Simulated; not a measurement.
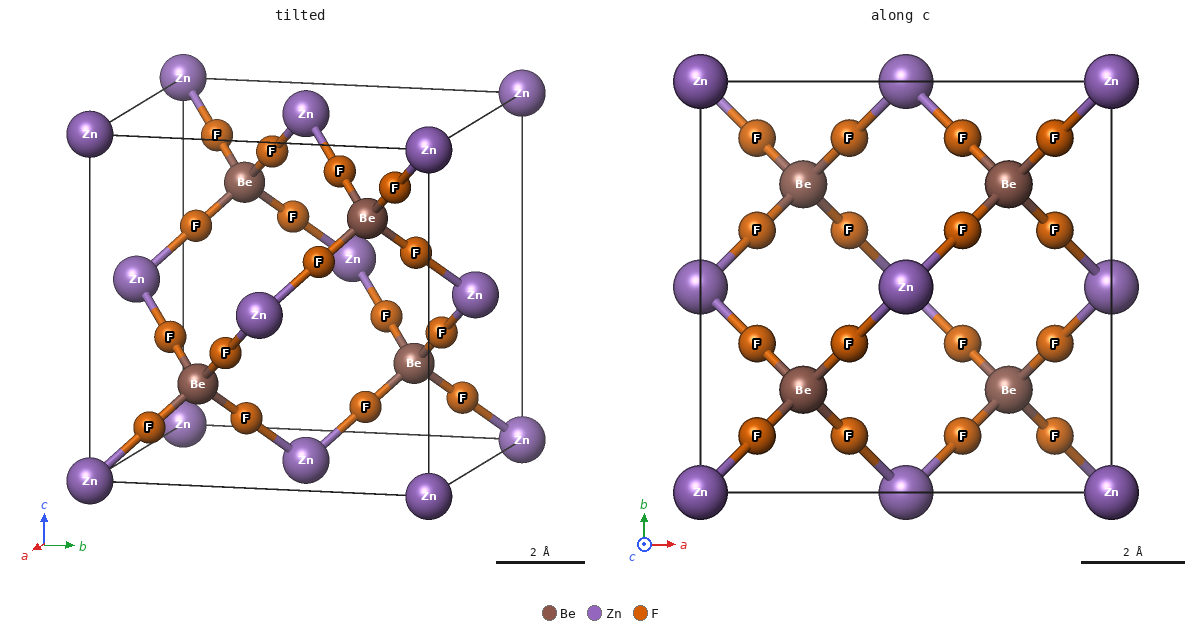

Crystal structure, ball-and-stick style, seen slightly off an axis and along the c axis. The frame is the conventional unit cell; atoms at its boundary are shown with their periodic copies.

BeZnF4, space group F-43m (No. 216), a = 8.028 Å, b = 8.028 Å, c = 8.028 Å, α = 90.00°, β = 90.00°, γ = 90.00°. The model was built from a structure type filled with these elements by a generator (whether the compound takes this form wasn't checked). Earlier steps of the study may have refined or changed the cell and positions. It went into a calculation with the program.

This one geometry was computed with an electronic-structure code (DFT, plane waves, PAW) at four levels of theory: PBEsol, r2SCAN, HSE06 and PBE.

Q: Which level gives the highest pressure at this volume, and what does that say about its equilibrium volume?

A: Highest: PBE (0.0 GPa), which points to the largest equilibrium volume. Lowest, with the smallest volume: PBEsol (-1.6 GPa), r2SCAN (-1.9 GPa) and HSE06 (-1.4 GPa). Levels within 0.5 GPa of each other can't be told apart.

Q: How does the band gap change with the level of theory?

A: PBE: a gap of 5.88 eV, indirect; PBEsol: a gap of 5.93 eV, indirect; r2SCAN: a gap of 6.70 eV, indirect; HSE06: a gap of 8.21 eV, indirect.

Q: Collect the results in a table.

A:
| level | cutoff (eV) | k-mesh of the run's cell | gap (eV) | pressure (GPa) |
| --- | --- | --- | --- | --- |
| PBEsol | 420 | 6×6×6 | 5.93 | -1.6 |
| r2SCAN | 500 | 6×6×6 | 6.70 | -1.9 |
| HSE06 | 420 | 4×4×4 | 8.21 | -1.4 |
| PBE | 420 | 6×6×6 | 5.88 | 0.0 |

Gaps are taken on the k-mesh, the band path or extra points of each run.

Wall times with 6 atoms in the input: PBEsol single point, 48 s; PBE single point, 48 s; r2SCAN single point, 58 s; HSE06 single point, 4.3 min. They ran on one thread of Intel Xeon 6975P-C (Granite Rapids). Launch command: `dft run input.yaml --threads 1 --pin off --max-ram 2560MiB --backend cpu --events-out ev --progress --plain --runs-dir out`. This isn't a like-for-like benchmark. The hosts were shared, and the program was a development build.
